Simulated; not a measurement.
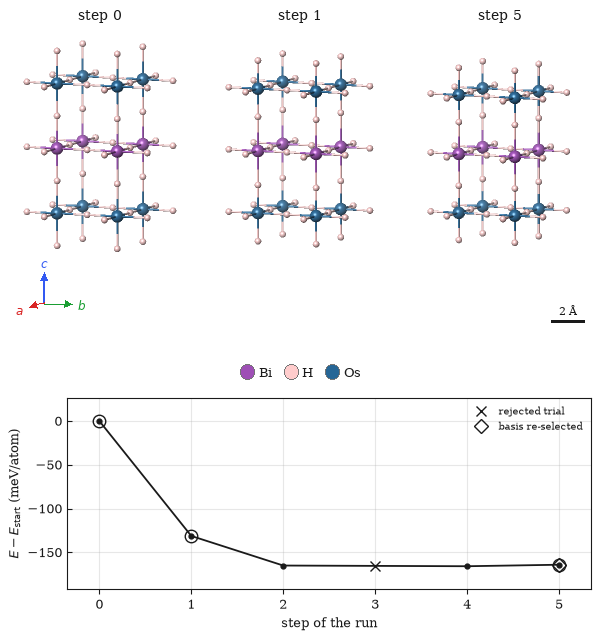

Frames of a relaxation of a crystal of BiH$_{6}$Os (a generated structure, set up in P4/mmm) (coarse preliminary run), marked on the history of the run. Style: ball-and-stick. Shown: the cell of the calculation, slightly off an axis.

Theory: DFT PBE, scalar-relativistic, plane waves, PAW.

The input:
```yaml
crystal:
  lattice:
    - [4.08648568, 0.0, 0.0]
    - [0.0, 4.08648568, 0.0]
    - [0.0, 0.0, 8.17297137]
  atoms:
    - { symbol: Bi, position: [0.0, 0.0, 0.5] }
    - { symbol: H, position: [0.5, 0.0, 0.0] }
    - { symbol: H, position: [0.5, 0.0, 0.5] }
    - { symbol: H, position: [0.0, 0.5, 0.0] }
    - { symbol: H, position: [0.0, 0.5, 0.5] }
    - { symbol: H, position: [0.0, 0.0, 0.25] }
    - { symbol: H, position: [0.0, 0.0, 0.75] }
    - { symbol: Os, position: [0.0, 0.0, 0.0] }
basis:
  ecutwfc: 420
kpoints:
  mp_grid: { grid: [4, 4, 2] }
hamiltonian:
  xc: pbe
scf:
  occupations: { method: gaussian, width: 0.1 }
  lower_state_search: "off"
output:
  forces: true
  stress: true
  eigenvalues: true
relax:
  adjacent_minimum: "off"
  f_tol: 0.04
  max_steps: 70
  cell: { stress_tol: 0.4 }
```

Run as
```bash
dft run input.yaml --threads 1 --pin off --max-ram 2560MiB --backend cpu --events-out ev --progress --plain --runs-dir out
```

What happens along the run?

Answer. After 3 accepted moves (5 points after the start) the energy has fallen by 164 meV per atom. The largest force component goes from 1.6 to 0.0044 eV/Å. Pressure: −8.22 GPa at the start and −0.09 GPa at the end. The line search rejected the trial step at point 3 of the run. The SCF was repeated once at an unchanged geometry on a basis and grid sized afresh for the cell, which shifted the energy by 1.7 meV per atom at most. The largest moves relative to the cell, 0.15 Å, are those of H6 and H7. H7 goes along +c. Bi and Os stay in place. Cell: a = b 4.086 → 3.805 Å (−6.9 %), c 8.173 → 7.415 Å (−9.3 %). Volume −21.4 %. Among the contacts that change: H6–Os8 2.043 → 1.706 Å, Bi1–H3 2.043 → 1.902 Å, H2–Os8 2.043 → 1.902 Å, Bi1–H6 2.043 → 2.002 Å. The space group stays P4/mmm (No. 123). Cost: 44 s on 1 thread of Intel(R) Xeon(R) Processor @ 2.50GHz (Skylake/Cascade Lake), with other jobs on the host, peak memory 0.43 GiB. From step 0 to 1: H atoms move most (0.19 Å), volume −10.7 %, energy −131 meV per atom. From step 1 to 5: H atoms move most (0.03 Å), volume −11.9 %, energy −32.9 meV per atom.

Limits of the set-up: the k-point mesh is coarse for a cell with partly filled bands.
